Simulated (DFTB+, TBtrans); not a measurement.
# Furandithiol between two carbon chains: one junction, five ways to compute it

The conductance of furandithiol between two carbon chains at zero bias, for electrons of each energy, on one geometry, by PBE and DZP basis (SIESTA); PBE and SZ basis (SIESTA); DFTB with the mio parameters (DFTB+); GFN1-xTB (DFTB+); GFN2-xTB (DFTB+). SZ, SZP and DZP are atomic-orbital bases of growing size. Both spins are treated alike.

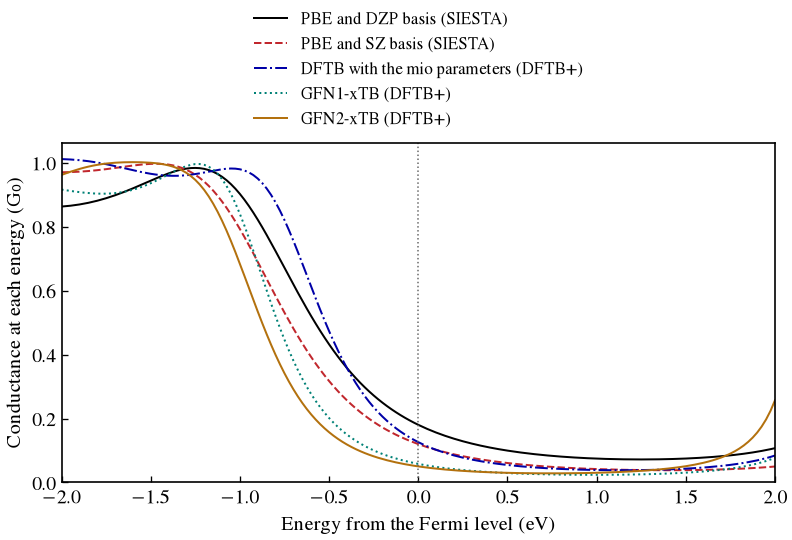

| run | conductance at the Fermi level (G₀ = 2e²/h) |
| --- | --- |
| PBE and DZP basis (SIESTA) | 0.180 |
| PBE and SZ basis (SIESTA) | 0.120 |
| DFTB with the mio parameters (DFTB+) | 0.126 |
| GFN1-xTB (DFTB+) | 0.0582 |
| GFN2-xTB (DFTB+) | 0.0504 |

At the Fermi level the largest conductance, 0.180 G₀ (PBE and DZP basis (SIESTA)), is 3.6 times the smallest, 0.0504 G₀ (GFN2-xTB (DFTB+)). Over the whole window the curves differ from the first one by 0.07, 0.07, 0.11 and 0.14 (root mean square). The largest difference from the first one anywhere in the window is 0.33 G₀.

Measured cost of this study's runs, whether or not they are used above (H2C20S2O, 25 atoms, k-mesh 1×1×2, transverse mesh 1×1), on shared hosts:

| program | run | level | basis | hardware | wall time |
| --- | --- | --- | --- | --- | --- |
| TBtrans | transmission | PBE | DZP | 2 MPI ranks of Intel Xeon 6975P-C (Granite Rapids) | 5.9 s |
| TBtrans | transmission | PBE | SZ | 2 MPI ranks of Intel Xeon 6975P-C (Granite Rapids) | 0.92 s |
| DFTB+ | – | – | – | 2 threads of Intel Xeon 6975P-C (Granite Rapids) | 3.8 s |
| DFTB+ | whole script | GFN1-xTB | – | 2 threads of Intel Xeon 6975P-C (Granite Rapids) | 0.88 s |
| DFTB+ | whole script | GFN2-xTB | – | 2 threads of Intel Xeon 6975P-C (Granite Rapids) | 0.89 s |

Each time is that of one step. Some steps read the files of earlier runs, which need not all be listed here.
